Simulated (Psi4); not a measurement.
# Si2H6O2 (SMILES O[SiH2][SiH2]O): CCSD(T)/6-31G(d) (spherical functions)

Aim: the vertical ionisation energy of Si2H6O2 at CCSD(T)/6-31G* (spherical functions), from 2 runs. The job is set up through a Python script.

The results are computed with Psi4 1.11.

2 further runs of the same task are left out: 2 set aside as unsound or not needed.

### 1 The molecule

Si2H6O2: 10 atoms, total charge 0, spin state singlet. SMILES: `O[SiH2][SiH2]O`. The shape is that of a PBE0-D4/def2-TZVP optimisation. This is one conformer, not always the lowest.

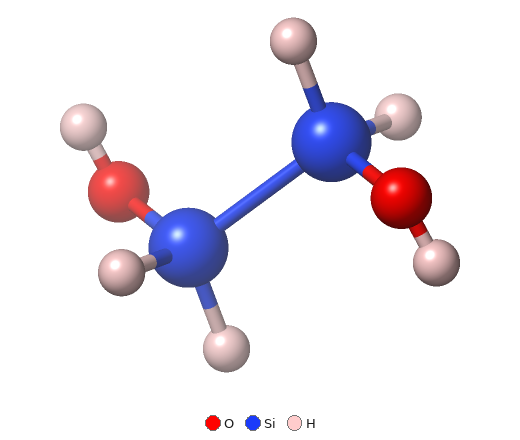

Viewed from a chosen angle; oxygen red, silicon blue, hydrogen pink.

### 2 A single-point energy at CCSD(T)/6-31G(d) (spherical functions)

Input file calc.py:

```python
import psi4

psi4.set_memory('1600 MB')
psi4.set_num_threads(1)
psi4.core.set_output_file('run.log', False)

geom = psi4.geometry("""
0 1
O     -1.023300     1.887700     1.029000
Si     0.114300     0.686000     0.959700
Si    -0.148600    -0.673600    -0.947700
O      0.987200    -1.877000    -1.014900
H     -1.013300     2.545500     0.332800
H     -0.079100    -0.112900     2.199100
H      1.498300     1.246700     0.986300
H     -1.533500    -1.232000    -0.975500
H      0.047500     0.124300    -2.187300
H      0.975700    -2.534100    -0.318000
symmetry c1
no_reorient
no_com
""")

options = {'basis': '6-31G*', 'reference': 'rhf', 'puream': True, 'e_convergence': 1e-09, 'd_convergence': 1e-08, 'scf_type': 'pk', 'num_frozen_docc': 12}
psi4.set_options(options)

energy_value, wavefunction = psi4.energy('ccsd(t)', molecule=geom, return_wfn=True)
print(f'ccsd(t) energy: {energy_value:.10f} Eh')
```

Run with:

```bash
$ python calc.py
```

run.log:

```text
[...]
  Running in c1 symmetry.
[...]
  Nuclear repulsion =  221.901739804016700
[...]
  Multiplicity = 1
[...]
  Nalpha       = 25
  Nbeta        = 25
[...]
    Number of basis functions: 76
[...]
   @RHF iter   1:  -730.95361578200777   -9.60303e-01   7.43630e-03 ADIIS/DIIS
[...]
   @RHF iter  11:  -731.10416312972450    3.41061e-13   4.35235e-09 DIIS
[...]
    Orbital Energies [Eh]
    ---------------------
    Doubly Occupied:
       1A    -68.778555     2A    -68.778539     3A    -20.564024
       4A    -20.564005     5A     -6.138696     6A     -6.138564
       7A     -4.244837     8A     -4.244816     9A     -4.244210
      10A     -4.244188    11A     -4.243833    12A     -4.243238
      13A     -1.342537    14A     -1.341941    15A     -0.773035
      16A     -0.741754    17A     -0.656715    18A     -0.616943
      19A     -0.560263    20A     -0.547595    21A     -0.545531
      22A     -0.529658    23A     -0.473497    24A     -0.458955
      25A     -0.380754
[...]
  @RHF Final Energy:  -731.10416312972450
   => Energetics <=
    Nuclear Repulsion Energy =            221.9017398040166995
    One-Electron Energy =               -1455.2184358594456626
    Two-Electron Energy =                 502.2125329257045223
    Total Energy =                       -731.1041631297244976
[...]
 Multipole Moments:
 ------------------------------------------------------------------------------------
     Multipole            Electronic (a.u.)      Nuclear  (a.u.)        Total (a.u.)
 ------------------------------------------------------------------------------------
 L = 1.  Multiply by 2.5417464519 to convert [e a0] to [Debye]
 Dipole X            :          1.6498541           -1.6504868           -0.0006327
 Dipole Y            :         -0.5599391            0.5606817            0.0007426
 Dipole Z            :         -0.6015718            0.6013109           -0.0002609
 Magnitude           :                                                    0.0010099
[...]
      * MP2 total energy                      = -731.616679235368451
[...]
      * CCSD total energy                     = -731.656846640067670
[...]
      * CCSD(T) total energy                  = -731.667583851306176
```

On the terminal:

```text
ccsd(t) energy: -731.6675838513 Eh
```

Run time: 16 s. Hardware: 1 thread of AMD EPYC 9R45 (Zen 5), shared host; peak memory 0.41 GiB.

### 3 The doublet cation at the same level

Input file h6o2si2.xyz:

```xyz
10
H6O2Si2
O     -1.023300     1.887700     1.029000
Si     0.114300     0.686000     0.959700
Si    -0.148600    -0.673600    -0.947700
O      0.987200    -1.877000    -1.014900
H     -1.013300     2.545500     0.332800
H     -0.079100    -0.112900     2.199100
H      1.498300     1.246700     0.986300
H     -1.533500    -1.232000    -0.975500
H      0.047500     0.124300    -2.187300
H      0.975700    -2.534100    -0.318000
```

Input file calc.py:

```python
import psi4

psi4.set_memory('1600 MB')
psi4.set_num_threads(1)
psi4.core.set_output_file('h6o2si2.out', False)

with open('h6o2si2.xyz') as f:
    atoms = ''.join(f.readlines()[2:])
mol = psi4.geometry('1 2\n' + atoms + 'symmetry c1')

psi4.set_options({
    'basis': '6-31G*',
    'reference': 'uhf',
    'puream': True,
    'e_convergence': 1e-09,
    'd_convergence': 1e-08,
    'scf_type': 'pk',
    'num_frozen_docc': 12,
    'maxiter': 100,
})

e_tot = psi4.energy("ccsd(t)")
print(f'ccsd(t) energy: {e_tot:.10f} Eh')
```

Run with:

```bash
$ python calc.py
```

h6o2si2.out:

```text
[...]
  Running in c1 symmetry.
[...]
  Nuclear repulsion =  221.901739804016700
[...]
  Multiplicity = 2
[...]
  Nalpha       = 25
  Nbeta        = 24
[...]
    Number of basis functions: 76
[...]
   @UHF iter   1:  -730.59723168259097   -6.03919e-01   7.25354e-03 ADIIS/DIIS
[...]
   @UHF iter  17:  -730.76045204061006   -3.41061e-12   5.55332e-09 DIIS
[...]
   @S^2 Observed:                7.661619097E-01
[...]
    Orbital Energies [Eh]
    ---------------------
    Alpha Occupied:
       1A    -69.035831     2A    -69.035812     3A    -20.794559
       4A    -20.794542     5A     -6.396745     6A     -6.396588
       7A     -4.508026     8A     -4.507246     9A     -4.500093
      10A     -4.500037    11A     -4.499247    12A     -4.499186
      13A     -1.567550    14A     -1.566731    15A     -1.028274
      16A     -0.963390    17A     -0.896145    18A     -0.845018
      19A     -0.786529    20A     -0.779455    21A     -0.768558
      22A     -0.757344    23A     -0.702163    24A     -0.686117
      25A     -0.665150
    Alpha Virtual:
[...]
  @UHF Final Energy:  -730.76045204061006
   => Energetics <=
    Nuclear Repulsion Energy =            221.9017398040166995
    One-Electron Energy =               -1443.4183334143845059
    Two-Electron Energy =                 490.7561415697577445
    Total Energy =                       -730.7604520406100619
  UHF NO Occupations:
  HONO-2 :   23  A 1.9972317
  HONO-1 :   24  A 1.9970995
[...]
 Multipole Moments:
 ------------------------------------------------------------------------------------
     Multipole            Electronic (a.u.)      Nuclear  (a.u.)        Total (a.u.)
 ------------------------------------------------------------------------------------
 L = 1.  Multiply by 2.5417464519 to convert [e a0] to [Debye]
 Dipole X            :         -0.0006822            0.0004157           -0.0002665
 Dipole Y            :         -0.0005876            0.0018975            0.0013098
 Dipole Z            :          0.0000839           -0.0007918           -0.0007079
 Magnitude           :                                                    0.0015126
[...]
      * MP2 total energy                      = -731.273974917045393
[...]
      * CCSD total energy                     = -731.313326050304568
[...]
      * CCSD(T) total energy                     = -731.326518223918015
```

The script printed:

```text
ccsd(t) energy: -731.3265182239 Eh
```

It took 53 s on 1 thread of AMD EPYC 9R45 (Zen 5), shared host; peak memory 0.41 GiB.

### 4 Results

At CCSD(T)/6-31G* (spherical functions), 12 core orbitals frozen:

```
                                                                  quantity          value
                                             singlet Si2H6O2: total energy  -731.66758 Eh
                      singlet Si2H6O2: HOMO energy (Hartree–Fock orbitals)      -10.36 eV
                      singlet Si2H6O2: LUMO energy (Hartree–Fock orbitals)        2.54 eV
                    singlet Si2H6O2: HOMO–LUMO gap (Hartree–Fock orbitals)       12.90 eV
             singlet Si2H6O2: correlation energy (12 core orbitals frozen)     -563.4 mEh
                                           singlet Si2H6O2: (T) correction     -10.74 mEh
                                            singlet Si2H6O2: T1 diagnostic          0.012
                                              doublet cation: total energy  -731.32652 Eh
doublet cation: HOMO energy (Hartree–Fock orbitals) (highest over α and β)      -18.01 eV
 doublet cation: LUMO energy (Hartree–Fock orbitals) (lowest over α and β)       -8.34 eV
              doublet cation: correlation energy (12 core orbitals frozen)     -566.1 mEh
                                            doublet cation: (T) correction     -13.19 mEh
                         doublet cation: ⟨S²⟩ of the reference determinant          0.766
                                             doublet cation: T1 diagnostic          0.034
                        vertical ionisation energy (to the doublet cation)       9.281 eV
```

What this shows: Removing an electron at fixed nuclei costs 9.28 eV (214 kcal/mol). The triples (singlet Si2H6O2) make up 1.9 % of the correlation energy. The triples (doublet cation) make up 2.3 % of the correlation energy.
